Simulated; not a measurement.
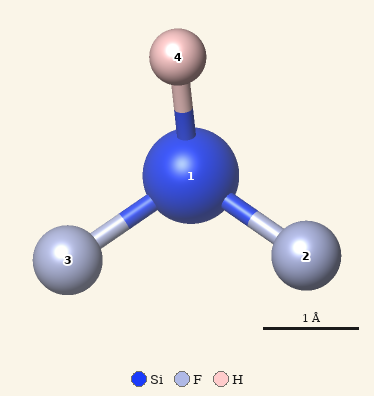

*The input geometry (ball-and-stick view, seen at a tilt; atoms are numbered from 1 in the order of the input).*

Bond lengths as drawn: F–Si 1.58 to 1.59 Å and H–Si 1.47 Å.

Run report: SiHF2, geometry relaxation

SiHF2, multiplicity 2, computed with B3LYP/def2-SVP, UKS.

Figures and captions count atoms from 1; the log counts them from 0 in places.

Input:
```yaml
crystal:
  periodic: [false, false, false]
  atoms:
    - symbol: Si
      position_ang: [0.188000, -0.244900, 0.273000]
    - symbol: F
      position_ang: [1.578700, -0.941400, -0.004700]
    - symbol: F
      position_ang: [-0.908600, -1.390200, 0.207400]
    - symbol: H
      position_ang: [0.187200, 0.354100, 1.618300]
basis:
  gaussian:
    orbitals: def2-SVP
magnetization:
  spin_polarized: true
  initial_magnetization: 1
hamiltonian:
  xc: {name: B3LYP}
relax: {}
```

Run as:
```bash
dft run run.yaml --threads 1 --pin off --max-ram 3480MiB --events-out events.jsonl --progress --plain --runs-dir runs
```

What the program printed:
```
The last accepted step is kept in runs//last_step.txt (removed where the run ends without a failure and the disk answers)
Functional definition: B3LYP
  name "B3LYP"
  parameter a0 = 0.2
  parameter ax = 0.72
  parameter ac = 0.81
  exchange = (1 - a0 - ax)*slater_x + ax*b88_x + a0*exact_x
  correlation = (1 - ac)*vwn_rpa_c + ac*lyp_c
502 factors; integrals over basis functions are off by at most 4.6e-4 eV
mean field evaluation 1: about -13320.0605 eV, gradient 2.9e1 eV
mean field evaluation 2: about -13315.6892 eV, gradient 4.8e1 eV
mean field evaluation 4: about -13322.6466 eV, gradient 3.3e-1 eV
mean field evaluation 8: about -13322.6513 eV, gradient 1.4e-2 eV
mean field -13322.65131231 eV, -489.5984053102 hartree, gradient 1.6e-5 eV, S^2 0.751428; 0 other end points of the search recorded, 0 dependent functions left out
the calculation of the forces begins
reference -13322.65148729 eV, -489.5984117405 hartree; 17, 16 occupied and 34, 35 virtual orbitals, 502 factors
relax step   1: F+E_penalty+E_count = -13322.65131231 eV  Δ(F+E_penalty+E_count) = +0.000e0 eV  max|allowed force component| = 1.525e0 eV/Å  Δτ_max = 0.0000 Å  (24 SCF iters, accepted)
these checks for a lower state are left out or cut short: starts, cluster_reference, orbital_swaps, neighbouring_geometries, increment
502 factors; integrals over basis functions are off by at most 4.7e-4 eV
mean field evaluation 16: about -13322.6978 eV, gradient 1.7e-2 eV
mean field -13322.70171466 eV, -489.6002575624 hartree, gradient 3.9e-5 eV, S^2 0.751615; 0 other end points of the search recorded, 0 dependent functions left out
the calculation of the forces begins
reference -13322.70188868 eV, -489.6002639574 hartree; 17, 16 occupied and 34, 35 virtual orbitals, 502 factors
relax step   2: F+E_penalty+E_count = -13322.70171466 eV  Δ(F+E_penalty+E_count) = -5.040e-2 eV  max|allowed force component| = 8.314e-1 eV/Å  Δτ_max = 0.0262 Å  (25 SCF iters, accepted)
these checks for a lower state are left out or cut short: starts, cluster_reference, orbital_swaps, neighbouring_geometries, increment
502 factors; integrals over basis functions are off by at most 4.8e-4 eV
mean field -13322.72139472 eV, -489.6009807912 hartree, gradient 4.4e-5 eV, S^2 0.751685; 0 other end points of the search recorded, 0 dependent functions left out
the calculation of the forces begins
reference -13322.72156864 eV, -489.6009871824 hartree; 17, 16 occupied and 34, 35 virtual orbitals, 502 factors
relax step   3: F+E_penalty+E_count = -13322.72139472 eV  Δ(F+E_penalty+E_count) = -1.968e-2 eV  max|allowed force component| = 6.429e-2 eV/Å  Δτ_max = 0.0223 Å  (25 SCF iters, accepted)
these checks for a lower state are left out or cut short: starts, cluster_reference, orbital_swaps, neighbouring_geometries, increment
502 factors; integrals over basis functions are off by at most 4.8e-4 eV
mean field -13322.72158213 eV, -489.6009876784 hartree, gradient 1.9e-5 eV, S^2 0.751698; 0 other end points of the search recorded, 0 dependent functions left out
the calculation of the forces begins
reference -13322.72175571 eV, -489.6009940573 hartree; 17, 16 occupied and 34, 35 virtual orbitals, 502 factors
relax step   4: F+E_penalty+E_count = -13322.72158213 eV  Δ(F+E_penalty+E_count) = -1.874e-4 eV  max|allowed force component| = 2.088e-2 eV/Å  Δτ_max = 0.0055 Å  (24 SCF iters, accepted)
these checks for a lower state are left out or cut short: starts, cluster_reference, orbital_swaps, neighbouring_geometries, increment
502 factors; integrals over basis functions are off by at most 4.8e-4 eV
mean field evaluation 32: about -13322.7214 eV, gradient 1.9e-1 eV
mean field -13322.72155899 eV, -489.6009868277 hartree, gradient 1.0e-5 eV, S^2 0.751681; 0 other end points of the search recorded, 0 dependent functions left out
the calculation of the forces begins
reference -13322.72173260 eV, -489.6009932080 hartree; 17, 16 occupied and 34, 35 virtual orbitals, 502 factors
relax step   5: F+E_penalty+E_count = -13322.72155899 eV  Δ(F+E_penalty+E_count) = +2.315e-5 eV  max|allowed force component| = 1.891e-2 eV/Å  Δτ_max = 0.0032 Å  (23 SCF iters, rejected (line search))
these checks for a lower state are left out or cut short: starts, cluster_reference, orbital_swaps, neighbouring_geometries, increment
502 factors; integrals over basis functions are off by at most 4.8e-4 eV
mean field -13322.72161817 eV, -489.6009890025 hartree, gradient 5.0e-5 eV, S^2 0.751691; 0 other end points of the search recorded, 0 dependent functions left out
the calculation of the forces begins
reference -13322.72179181 eV, -489.6009953839 hartree; 17, 16 occupied and 34, 35 virtual orbitals, 502 factors
relax step   6: F+E_penalty+E_count = -13322.72161817 eV  Δ(F+E_penalty+E_count) = -3.603e-5 eV  max|allowed force component| = 4.819e-3 eV/Å  Δτ_max = 0.0016 Å  (21 SCF iters, accepted)
```

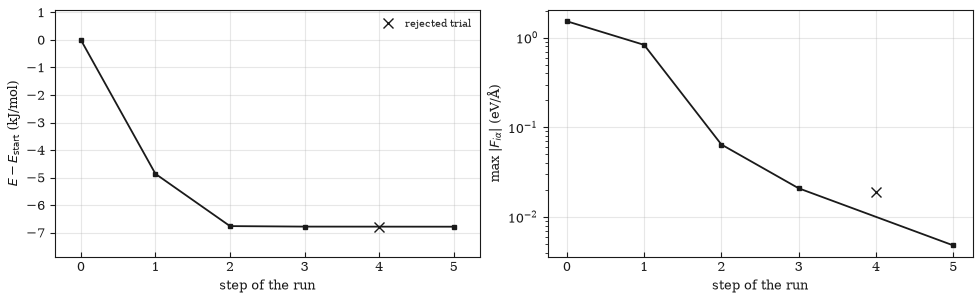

*Progress of the relaxation, step by step (the first geometry is step 0 here and step 1 in the log).*

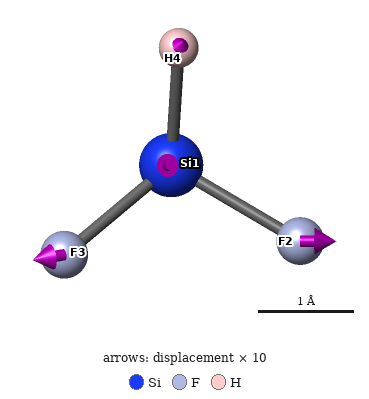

*The starting structure with the displacements as pink arrows, magnified 10 times (ball-and-stick view, seen at a tilt). The two geometries are laid on each other by the best rigid fit.*

After 5 geometry steps the energy has fallen by 6.78 kJ/mol. The largest force component goes from 1.5 to 0.0048 eV/Å. The line search rejected the trial step at point 4 (counted from 0) and went back. The atom that moves furthest after the best rigid fit is F2 (0.038 Å). By element the largest moves are F 0.038 Å, Si 0.030 Å, H 0.015 Å. Distances before and after: Si1–F2 1.580 → 1.623 Å, Si1–F3 1.587 → 1.623 Å, Si1–H4 1.473 → 1.502 Å. Among the angles that change: F2–Si1–H4 109.9° → 107.8°. (Atoms are counted from 1 in the order of the input.)

```
502 factors; integrals over basis functions are off by at most 4.8e-4 eV
mean field -13322.72161817 eV, -489.6009890025 hartree, gradient 5.0e-5 eV, S^2 0.751691; 1 other end points of the search recorded, 0 dependent functions left out
the calculation of the forces begins
reference -13322.72179181 eV, -489.6009953839 hartree; 17, 16 occupied and 34, 35 virtual orbitals, 502 factors
Total energy: -13322.72179181 eV, -489.6009953839 hartree
Atom 0 at     0.179484    -0.230629     0.248435 Å, force     0.000907    -0.000155     0.004819 eV/Å
Atom 1 at     1.616749    -0.941662    -0.001404 Å, force     0.000047     0.000190    -0.001026 eV/Å
Atom 2 at    -0.941868    -1.403271     0.214208 Å, force    -0.000471     0.000030    -0.000757 eV/Å
Atom 3 at     0.190935     0.353163     1.632760 Å, force    -0.000482    -0.000064    -0.003037 eV/Å
Dipole moment:    -0.053891     0.320215     0.046356 e Å
```

Trajectory as extended XYZ (Å, eV, eV/Å), 6 frames, from step=1 to step=6:
```
4
Properties=species:S:1:pos:R:3:forces:R:3 step=1 energy=-13322.65131
Si    0.1880   -0.2449    0.2730   -0.5489   1.5252  -0.3712
F     1.5787   -0.9414   -0.0047    1.4890  -0.6761  -0.1833
F    -0.9086   -1.3902    0.2074   -0.9783  -0.9543   0.0389
H     0.1872    0.3541    1.6183    0.0382   0.1053   0.5156
4
Properties=species:S:1:pos:R:3:forces:R:3 step=2 energy=-13322.70171
Si    0.1825   -0.2334    0.2501   -0.2804   0.8008   0.0212
F     1.5936   -0.9412    0.0023    0.8315  -0.3595  -0.1436
F    -0.9208   -1.3948    0.2157   -0.5585  -0.5177  -0.0226
H     0.1900    0.3470    1.6258    0.0075   0.0764   0.1450
4
Properties=species:S:1:pos:R:3:forces:R:3 step=3 energy=-13322.72140
Si    0.1802   -0.2321    0.2514   -0.0288   0.0643  -0.0106
F     1.6150   -0.9431   -0.0038    0.0442  -0.0168   0.0105
F    -0.9403   -1.4044    0.2114   -0.0193  -0.0160   0.0178
H     0.1905    0.3572    1.6349    0.0039  -0.0315  -0.0177
4
Properties=species:S:1:pos:R:3:forces:R:3 step=4 energy=-13322.72158
Si    0.1792   -0.2295    0.2473    0.0055  -0.0209   0.0201
F     1.6162   -0.9419   -0.0007   -0.0007   0.0064  -0.0072
F    -0.9412   -1.4033    0.2148   -0.0024   0.0066  -0.0065
H     0.1911    0.3523    1.6326   -0.0024   0.0078  -0.0064
4
Properties=species:S:1:pos:R:3:forces:R:3 step=5 energy=-13322.72156 accepted=F
Si    0.1798   -0.2323    0.2484   -0.0034   0.0189  -0.0049
F     1.6188   -0.9399   -0.0010   -0.0089  -0.0126  -0.0004
F    -0.9443   -1.4024    0.2149    0.0124  -0.0088  -0.0020
H     0.1910    0.3522    1.6317   -0.0001   0.0025   0.0073
4
Properties=species:S:1:pos:R:3:forces:R:3 step=6 energy=-13322.72162
Si    0.1795   -0.2306    0.2484    0.0009  -0.0002   0.0048
F     1.6167   -0.9417   -0.0014    0.0000   0.0002  -0.0010
F    -0.9419   -1.4033    0.2142   -0.0005   0.0000  -0.0008
H     0.1909    0.3532    1.6328   -0.0005  -0.0001  -0.0030
```

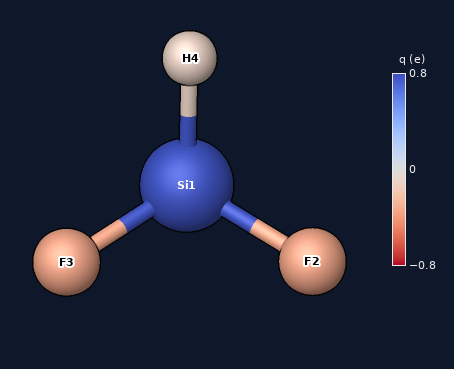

*Mulliken charges, as the colour of each atom (ball-and-stick view, seen on its broad side; atoms are numbered from 1 in the order of the input).*

By element: Si +0.76, F −0.33 and H −0.10 e.

Results in brief:

- outcome: converged
- total energy: −489.600995 hartree
- basis functions: 51
- largest force: 0.005 eV/Å
- ⟨S²⟩: 0.752
- SCF solution under orbital rotations: stable
- dipole moment: 1.58 D
- hardware: 1 thread of Arm Neoverse V2, 24 GiB of memory available, shared host
- wall time: 11 s
- peak memory: 0.12 GiB
